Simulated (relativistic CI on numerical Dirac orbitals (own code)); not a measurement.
**Relativistic CI calculation, with input and output: Ti⁴⁺**

- system: Ti⁴⁺.
- method: Dirac-Coulomb-Breit CI, KLI orbitals optimised for each configuration, model QED (radiative potential, 1s self-energy scaled to tabulated hydrogen-like ionisation energies), valence Slater integrals scaled by 0.8, multiplet model of core-to-valence dipole absorption in a parametric crystal field (relativistic CI on numerical Dirac orbitals, in-house)

**The input**
```
atom Ti  Z=22  charge=4  electrons=18
nucleus A=48  rms_radius_fm=3.5921
hamiltonian dirac-coulomb  breit=on  qed=on  c_scale=1
orbitals kli  potential=per-configuration
slater_scale 0.8
correlation none
mixing on
configurations
  [Ne] 3s2 3p6
  [He] 2s2 2p5 3s2 3p6 3d
end
absorption L2,3 T=300 lorentz=0.4 gauss=0.3
crystal_field Oh 10Dq=19700
```

Launched within a batch (the task file carries these settings):
```bash
python <driver script> task.json out
```

The program writes its results to a structured record and prints no log; tables and figures of this report are taken from that record.

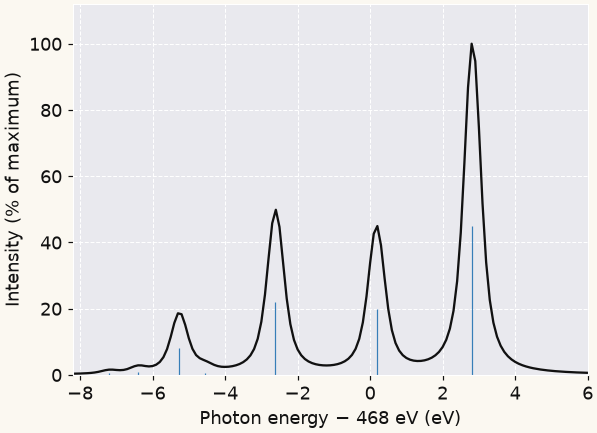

Fig. 1: L₂,₃ X-ray absorption of Ti V (Ti⁴⁺), [Ar], in a field of Oh symmetry with 10Dq = 19,700 cm⁻¹. Sticks are the strongest transitions, on a scale of their own. Multiplet model: relativistic Dirac–Coulomb–Breit theory, one configuration a step, Slater integrals scaled by 0.8, 300 K, Voigt broadening (Lorentzian 0.4 eV, Gaussian 0.3 eV full widths), computed with a radial Dirac CI code. The main maxima lie at 462.7 eV (19), 465.4 eV (50), 468.2 eV (45) and 470.8 eV (100), heights in % of the largest; the centroid is at 468.2 eV. The lower edge holds 0.33 of the intensity (branching ratio, edges parted at 467 eV), and the core spin-orbit splitting of the orbitals is 6.05 eV. The ground state has S = 0.00.

**Results in brief**

- outcome: converged
- hardware: 1 CPU thread, shared host

**Remarks**

Limits: free-ion energies, so absolute edge positions are off by a few eV from solids.
